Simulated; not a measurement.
# From PBE to G0W0: MoS2 (2H monolayer), part 2 of 3

Wanted: the gap of MoS2 (2H monolayer) with a many-body correction, and the time that it takes.

PBE, then G0W0 on it, plane waves, PAW. Known limits of the many-body steps: finite bands, screening cutoff and k mesh; no spin-orbit coupling in G0W0; screening cutoff under 40 eV in some runs; crude mesh.

So far. Step 2 (Relaxing the structure): The program's warnings for this run: band table not solved further. Step 3 (Bands along the symmetry lines): Over mesh and path the gap is 1.656 eV, from k = Γ to k = (0.333, 0.333, 0.000). The least direct gap found is 1.675 eV, at k = (0.333, 0.333, 0.000).

## Step 4: The quasiparticle correction

G0W0 replaces the xc potential by a self-energy built once from the orbitals of the start. Levels are corrected in the window of bands that the input names, at points of the mesh.

This step: G0W0 on PBE, plane waves, PAW.

Contents of input.yaml:

```yaml
crystal:
  lattice:
    - [3.184743661, 0.0, 0.0]
    - [-1.5923718305, 2.758068915, 0.0]
    - [0.0, 0.0, 29.5]
  atoms:
    - { symbol: Mo, position: [0.3333333333, 0.6666666667, 0.5] }
    - { symbol: S, position: [0.6666666667, 0.3333333333, 0.5529730916] }
    - { symbol: S, position: [0.6666666667, 0.3333333333, 0.4470269084] }
  periodic: [true, true, false]
kpoints:
  mp_grid: { grid: [9, 9, 1] }
hamiltonian:
  xc: pbe
  pseudopotentials: { kind: paw, paw: { folder: "./paw" } }
scf:
  occupations: { method: fixed }
  convergence: { dr2_threshold: 1.0e-10 }
gw:
  n_empty_bands: 678
  ecut_chi: 110.0
  qp_bands: [v2, c2]
  qp_kpoints: band_edges
  screening: { model: contour_deformation }
```

Launch:

```bash
$ dft run input.yaml --threads 3 --pin off --max-ram 92160MiB --backend cuda --events-out ev --progress --plain --runs-dir out --devices 1 --max-vram 13GiB
```

Numbers of over 12 decimals in the logs are rounded to 6 here.

What it wrote:

```text
GPUs: using 1 of 1 available (devices: 1).
[...]
GPU FFT provider: cuFFT
GPU libraries: cuBLAS 13.8.2, cuFFT 12.4.0, cuSOLVER 12.3.4
Crystal: 3 atoms, lattice volume = 259.120 Å³
Basis set: ecut = 420 eV, 5127 PW (Γ)
Bands: 17, of which v1, the nominal top of the filled ones, is band 13 counted from 1 (12 counted from 0)
Symmetry: 12 space group operations
[...]
k-points: 12 of 81 (time reversal used)
[...]
GPU buffer pool allocated for 115200 grid points (all kernels)
[...]
SCF iter   1: F=—  HF=-6764.348533 eV  |F-HF|=—  |Δ(HF+E_count)|=         —  Δρ=4.07e-2  dr2=6.74e0  ethr=3.10e-3  ⟨swp⟩=7.8  Hψ=1474  notcnv=0  defer=15
[...]
SCF iter  12: F=-6762.850759 eV  HF=-6762.850759 eV  |F-HF|=4.00e-11  |Δ(HF+E_count)|=  3.68e-10  Δρ=9.91e-8  dr2=3.14e-11  ethr=1.00e-12  ⟨swp⟩=10.7  Hψ=1625  notcnv=0
SCF 1 converged in 12 iterations: F = -6762.850759 eV  dr2 = 3.14e-11
[...]
the band table was solved once the SCF had ended and its energy, with any forces and stress, was formed, with the checks that follow a solve (1946 applications of the Hamiltonian). They found nothing against the state; the energy, forces and stress were not computed again (output.eigenvalues in the input reference)
[...]
NSCF: frozen V_eff on 12 k-points
G₀W₀ screening: q 1/12
[... further progress lines ...]
[...]
SCF converged after 12 iterations
Free energy (F): -6762.850759 eV
[...]
Internal energy: -6762.850759 eV  (E = F + TS)
E sigma→0 (E₀):  -6762.850759 eV
Fermi energy:    -5.940693 eV
[...]
--- Band table (eV; the first three rows and the last of 12) ---
  k-point 0: bands = [... 9 lower, -7.7054, -7.4448, -7.4448, -5.9407, -3.1868, -3.1868, -2.9391, -2.9391]
  k-point 1: bands = [... 9 lower, -8.3616, -7.7195, -7.0317, -6.0439, -3.3733, -3.3717, -3.1341, -2.8859]
  k-point 2: bands = [... 9 lower, -8.2794, -7.8733, -7.1563, -6.5081, -3.7692, -3.5098, -3.1920, -2.3066]
  k-point 11: bands = [... 9 lower, -9.4824, -8.8020, -8.0816, -5.9598, -4.2848, -2.8796, -2.4131, -1.0973]
--- G₀W₀: contour deformation, 7 samples at zero and on the imaginary axis and 2 off it, 81 q-points, 678 empty bands' worth ---
  eigenvalues of the whole cell's RPA ε∞ on this k-mesh (on a slab, of 1 + 4πα/V) = 1.1667, 3.8445, 3.8445; static W/v taken at q = 0 is 0.476726
  gw.qp_kpoints: band_edges: 11 of 12 stored k-points solved, in 1 pass; an edge of the gap read off the rows below is read off those points alone
    valence top: of the k-points left out ik 7 came nearest to being solved in a further pass, in band 13 (counted from 1, as in the quasiparticle table): it holds the edge there only if its correction is more favourable than any solved in that band by at least 0.639 eV; those differ by 0.218 eV
    conduction bottom: of the k-points left out ik 7 came nearest to being solved in a further pass, in band 14 (counted from 1, as in the quasiparticle table): it holds the edge there only if its correction is more favourable than any solved in that band by at least 0.428 eV; those differ by 0.200 eV
    ik  band        ε_KS         Σx   Σc(E_QP)       V_xc       Z   E_QP_lin       E_QP  E_QP is
     0    12     -7.4448   -20.2044     1.3741   -18.5812  0.7133    -7.6956    -7.6938  root
     0    13     -5.9407   -18.6048     0.7034   -17.6703  0.7142    -6.1731    -6.1719  root
     0    14     -3.1868   -13.7018    -4.1512   -18.4344  0.7156    -2.5947    -2.6053  root
     0    15     -3.1868   -13.7018    -4.1512   -18.4344  0.7156    -2.5947    -2.6053  root
     1    12     -7.0317   -18.3235     1.8459   -15.9723  0.7187    -7.5446    -7.5369  root
     1    13     -6.0439   -18.9255     0.7661   -17.9388  0.7127    -6.2656    -6.2645  root
     1    14     -3.3733   -13.7245    -4.1982   -18.5309  0.7215    -2.7540    -2.7651  root
     1    15     -3.3717   -13.4042    -3.9952   -17.9027  0.7085    -2.8599    -2.8684  root
     2    12     -7.1563   -17.9558     2.1199   -15.2618  0.7141    -7.7413    -7.7304  root
     2    13     -6.5081   -19.2479     0.9785   -18.0604  0.7080    -6.7183    -6.7172  root
     2    14     -3.7692   -13.3141    -3.9369   -17.7723  0.7150    -3.2396    -3.2480  root
     2    15     -3.5098   -14.4368    -4.0166   -19.0070  0.7062    -2.9464    -2.9564  root
     3    12     -7.3092   -19.4953     1.8417   -17.2781  0.7091    -7.6893    -7.6847  root
     3    13     -6.9032   -18.7516     1.1428   -17.3636  0.7068    -7.1502    -7.1484  root
     3    14     -3.7350   -15.3730    -4.1784   -20.1811  0.7061    -3.0928    -3.1054  root
     3    15     -3.6081   -14.2238    -4.2327   -19.0376  0.7061    -3.0154    -3.0270  root
     4    12     -6.9629   -18.9131     1.8036   -16.6664  0.7167    -7.4118    -7.4061  root
     4    13     -6.6501   -18.0812     1.1212   -16.6223  0.7181    -6.9909    -6.9877  root
     4    14     -3.7246   -16.4293    -4.4627   -21.5987  0.7013    -3.0010    -3.0178  root
     4    15     -3.2699   -15.5129    -4.6804   -20.8320  0.6907    -2.6138    -2.6312  root
     5    12     -6.8641   -18.2208     1.9532   -15.7215  0.7199    -7.4190    -7.4101  root
     5    13     -6.3373   -19.3145     0.9115   -18.1971  0.7093    -6.5442    -6.5432  root
     5    14     -3.7623   -13.2478    -3.8548   -17.6092  0.7160    -3.2480    -3.2557  root
     5    15     -3.4804   -13.7811    -4.3140   -18.7384  0.7251    -2.8249    -2.8371  root
     6    12     -7.1039   -18.4728     2.1094   -15.8209  0.7136    -7.6558    -7.6464  root
     6    13     -6.7516   -19.5859     1.0923   -18.3028  0.7048    -6.9435    -6.9425  root
     6    14     -3.9574   -13.6976    -3.8735   -18.1127  0.7175    -3.4075    -3.4159  root
     6    15     -3.4974   -14.9251    -4.3250   -19.8576  0.7012    -2.8768    -2.8899  root
     8    12     -7.6869   -18.2430     2.1142   -15.6330  0.7058    -8.1925    -8.1826  root
     8    13     -6.3502   -18.7598     0.8740   -17.6239  0.7180    -6.6137    -6.6121  root
     8    14     -3.7118   -16.4073    -4.3236   -21.4078  0.7002    -3.0194    -3.0349  root
     8    15     -3.0947   -15.7412    -4.8386   -21.2258  0.6875    -2.4291    -2.4487  root
     9    12     -7.3333   -18.8545     2.2367   -16.0924  0.7078    -7.8680    -7.8586  root
     9    13     -6.6315   -19.6105     0.9681   -18.4635  0.7073    -6.8112    -6.8104  root
     9    14     -3.7931   -13.9646    -3.8858   -18.3832  0.7143    -3.2518    -3.2604  root
     9    15     -3.3532   -16.2014    -4.7677   -21.6598  0.6917    -2.6431    -2.6625  root
    10    12     -7.7994   -19.2584     2.4352   -16.3283  0.6955    -8.3041    -8.2943  root
    10    13     -6.2532   -19.1908     0.5562   -18.4722  0.7144    -6.4161    -6.4155  root
    10    14     -3.9167   -16.0950    -3.9787   -20.7021  0.7056    -3.2762    -3.2882  root
    10    15     -2.8326   -15.2982    -4.8791   -20.7915  0.6853    -2.1988    -2.2184  root
    11    12     -8.0816   -19.8723     2.5679   -16.8539  0.6835    -8.5415    -8.5321  root
    11    13     -5.9598   -19.2420     0.2278   -18.8943  0.7165    -6.0801    -6.0798  root
    11    14     -4.2848   -16.1983    -3.6880   -20.5091  0.7124    -3.6519    -3.6620  root
    11    15     -2.8796   -12.6893    -4.5190   -17.8439  0.7162    -2.2299    -2.2439  root
```

Elapsed: 87 s, on 1 × NVIDIA H100 80GB HBM3 (shared by 6 runs) with 3 threads of AMD EPYC 7R13 (Zen 3), shared host; peak memory 2.8 GiB.

Numbers from this step:

```
bands summed                                    : 691
plane waves in the screening matrix             : 693
q-points in the mesh                            : 81
G0W0 gap over the corrected points              : 2.418 eV
k of the valence top                            : 0.3333, 0.3333, 0
k of the conduction bottom                      : 0.3333, 0.3333, 0
starting gap on the mesh                        : 1.656 eV
Z at the valence top                            : 0.7165
Z at the conduction bottom                      : 0.7124
least direct G0W0 gap over the corrected points : 2.418 eV
```

Over 11 of 12 irreducible mesh points the G0W0 gap is 2.418 eV, direct, at k = (0.333, 0.333, 0.000). The PBE gap of this run on the mesh is 1.656 eV. Other states bound it: the two that bound the G0W0 gap lie 1.675 eV apart in PBE, so state for state the correction is 2.418 − 1.675 = +0.743 eV, while gap against gap it is 2.418 − 1.656 = +0.762 eV.

Labels follow the order of the start: v1 is the top filled band, c1 the lowest empty one; levels that stay degenerate share a row, the window can cut a multiplet, doubted levels are not marked in this list, bands outside the window were not corrected, and the list may be a part of the corrected levels. Levels before and after the correction, in eV, zero at the valence-band top of each column:

```tsv
	conduction bottom	valence top
Kohn-Sham	1.66	0.00
G0W0	2.42	0.00
```

```tsv
	level	occupation	energy (eV)
Kohn-Sham	(0.333 0.333 0) v2	2	-2.141
Kohn-Sham	(0.333 0.333 0) v1	2	-0.019
Kohn-Sham	(0.333 0.333 0) c1	0	1.656
Kohn-Sham	(0.333 0.333 0) c2	0	3.061
G0W0	(0.333 0.333 0) v2	2	-2.452
G0W0	(0.333 0.333 0) v1	2	0.000
G0W0	(0.333 0.333 0) c1	0	2.418
G0W0	(0.333 0.333 0) c2	0	3.836
```

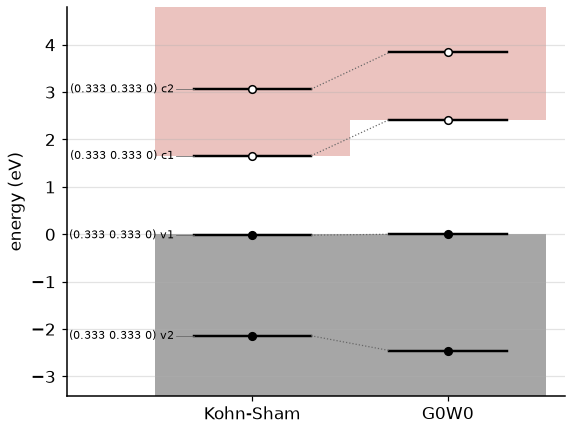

Levels before and after the correction. Shaded: valence and conduction bands. Filled marks are occupied levels, open marks empty ones.

The parts of the quasiparticle energy for the two states that bound the G0W0 gap, in eV on the run's own scale (QP = start + Σx + Σc − Vxc, with Σc at the quasiparticle energy):

```tsv
edge	k	band	start	Σx	Σc	Vxc	Z	QP
valence top	(0.333, 0.333, 0.000)	13	−5.960	−19.242	0.228	−18.894	0.717	−6.080
conduction bottom	(0.333, 0.333, 0.000)	14	−4.285	−16.198	−3.688	−20.509	0.712	−3.662
```

(Part 2 of 3 ends here.)

[Paths, hosts, dates, memory and timing lines, banners, echoed tables and standing remarks are left out of the program output.]

[Logs are printed without paths, hosts, clocks, repeated set-up lines and the standing remarks that a program may print on its own settings, such as how far it seeks lower states.]

[Runs of the session that timed out or met a known fault of the program may be left out.]

[Cells called generated may have been cut or substituted from an entry of the Crystallography Open Database or the Materials Project.]

[Hosts, paths, dates, database ids (printed as entryN), source tags and the programs' standing remarks are cut or masked in the printed files.]
